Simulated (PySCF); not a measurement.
NMR shielding calculation, with input and output: C$_{3}$H$_{11}$FSi$_{2}$

The run: NMR shielding calculation of C$_{3}$H$_{11}$FSi$_{2}$, SMILES FC[SiH2]CC[SiH3]. Method and program: GIAO CAM-B3LYP/pcSseg-1 NMR shielding, non-relativistic, gas phase (PySCF 2.14.0).

The geometry comes from this level: PBE0-D3(BJ)/def2-SVP. It belongs to a series of runs on one base structure; here: constitutional isomer. Figures and captions count atoms from 1; the log counts them from 0 in places.

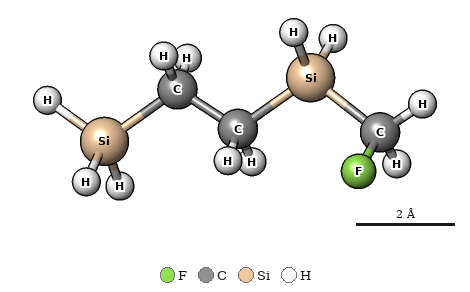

**Figure 1.** The structure as given in the input (ball-and-stick view, seen at a tilt). Bond lengths as drawn: C–C 1.53 Å, C–F 1.38 Å, C–H 1.10 to 1.11 Å, C–Si 1.88 to 1.90 Å and H–Si 1.50 Å.

The input
```
{"job": {"kind": "nmr", "xc": "CAM-B3LYP", "basis": "pcSseg-1", "pop": false}, "charge": 0, "multiplicity": 1}
F      2.559376    -2.159123     0.165976
C      2.954638    -0.900208    -0.252031
Si     1.756230     0.388537     0.469538
C     -0.009372    -0.046796    -0.019852
C     -1.071543     0.882029     0.582443
Si    -2.838810     0.406749     0.115190
H      3.995110    -0.722569     0.073531
H      2.951436    -0.874989    -1.356924
H      1.885247     0.392419     1.959511
H      2.147023     1.739084    -0.048971
H     -0.069124    -0.044990    -1.122809
H     -0.177503    -1.094773     0.284631
H     -0.904111     1.925938     0.263959
H     -1.001698     0.891245     1.684396
H     -2.997590     0.425089    -1.373002
H     -3.146803    -0.974357     0.601410
H     -3.826030     1.358894     0.713396
```

The first line tells a small driver script what to run in PySCF; the rest is the geometry in Å.

Hardware: 1 CPU thread, shared host.

The program's output
```
coarse grid: 14416 points
cycle   1  E = -799.5271951755  dE =  1.612e-01  |g| = 5.252e-01  |ddm| = 3.415e+00
cycle   2  E = -799.5213375984  dE =  5.858e-03  |g| = 6.207e-01  |ddm| = 6.918e-01
cycle   3  E = -799.5803175883  dE = -5.898e-02  |g| = 4.525e-02  |ddm| = 3.598e-01
cycle   4  E = -799.5806391673  dE = -3.216e-04  |g| = 2.116e-02  |ddm| = 5.015e-02
cycle   5  E = -799.5807292580  dE = -9.009e-05  |g| = 5.916e-03  |ddm| = 1.984e-02
cycle   6  E = -799.5807379192  dE = -8.661e-06  |g| = 9.577e-04  |ddm| = 6.623e-03
final grid: 128176 points
cycle   7  E = -799.6260822233  dE = -1.721e-05  |g| = 4.536e-03  |ddm| = 1.096e-02
cycle   8  E = -799.6260815508  dE =  6.724e-07  |g| = 5.158e-03  |ddm| = 6.521e-03
cycle   9  E = -799.6260863128  dE = -4.762e-06  |g| = 3.816e-04  |ddm| = 3.054e-03
cycle  10  E = -799.6260863327  dE = -1.992e-08  |g| = 1.390e-04  |ddm| = 3.708e-04
cycle  11  E = -799.6260863365  dE = -3.787e-09  |g| = 4.229e-05  |ddm| = 1.423e-04
cycle  12  E = -799.6260863369  dE = -3.924e-10  |g| = 6.412e-06  |ddm| = 4.194e-05
```

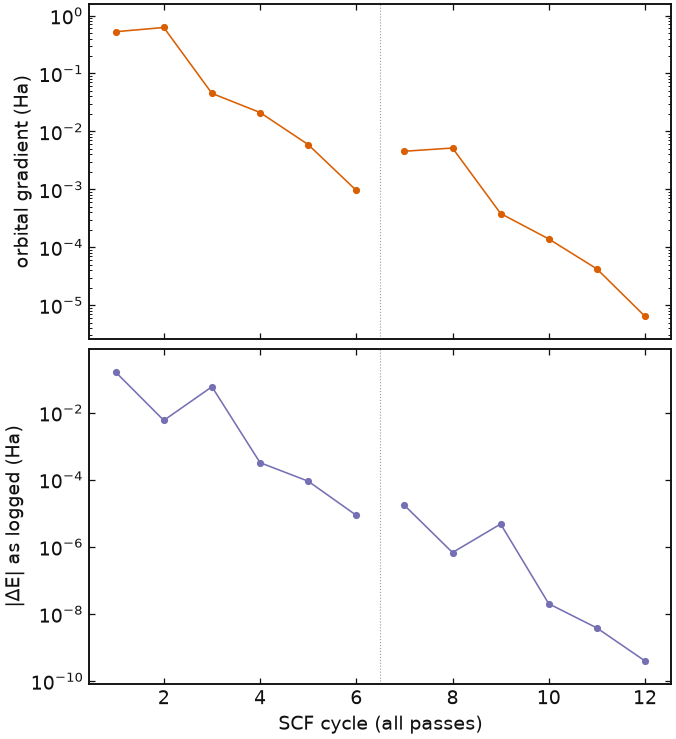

**Figure 2.** Convergence of the self-consistent field: orbital gradient and size of the energy change against the SCF cycle. The dotted line marks the change from a coarse to the final integration grid. The first 6 cycles use a coarse grid, the final grid takes over at cycle 7, and the field converges after 12 cycles in all.

```
converged SCF energy = -799.6260863369

GIAO shielding tensors (ppm)
atom      isotropic    diamagn.    paramagn.     s11        s22        s33       span
  0 F      476.098     475.289       0.809    423.799    475.274    529.222    105.422
  1 C      105.314     247.736    -142.423     57.801     79.763    178.376    120.575
  2 Si     377.049     880.229    -503.180    334.751    366.234    430.162     95.412
  3 C      177.718     254.054     -76.337    164.613    175.608    192.932     28.318
  4 C      179.091     249.374     -70.283    166.776    179.747    190.749     23.973
  5 Si     404.384     878.145    -473.761    372.757    376.858    463.536     90.780
  6 H       26.676      26.577       0.099     22.653     26.306     31.068      8.414
  7 H       26.782      29.483      -2.701     22.688     26.590     31.067      8.379
  8 H       27.274      29.440      -2.166     23.878     26.015     31.929      8.051
  9 H       27.513      29.592      -2.079     24.390     26.053     32.095      7.706
 10 H       30.814      34.058      -3.243     25.491     30.516     36.436     10.945
 11 H       30.376      33.806      -3.429     24.603     30.739     35.787     11.184
 12 H       30.795      31.070      -0.275     25.537     29.943     36.906     11.368
 13 H       30.772      31.037      -0.266     25.395     30.046     36.875     11.480
 14 H       27.547      28.440      -0.892     24.410     25.925     32.306      7.896
 15 H       27.516      28.383      -0.868     24.353     25.949     32.246      7.893
 16 H       27.344      27.471      -0.127     23.948     25.072     33.011      9.063
```

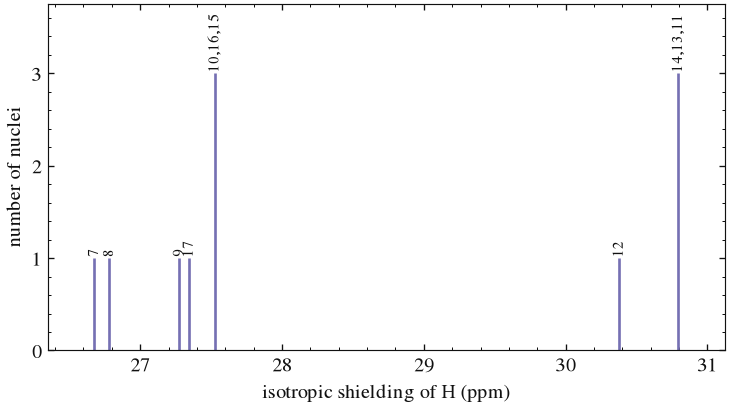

**Figure 3.** Isotropic shieldings of the hydrogen nuclei in this fixed geometry, labelled by atom number; shielding grows to the right, so chemical shift grows to the left. The least shielded is H7 (26.7 ppm), the most shielded H11 (30.8 ppm).

Key numbers

```tsv
quantity	value
outcome	converged
total energy	−799.626086 hartree
HOMO	−9.29 eV
LUMO	1.55 eV
dipole moment	1.72 D
isotropic shielding, F	476.1 ppm
isotropic shielding, C	105.3 to 179.1 ppm
isotropic shielding, Si	377.0 to 404.4 ppm
isotropic shielding, H	26.7 to 30.8 ppm
wall time	25 s
peak memory	1.2 GiB
```
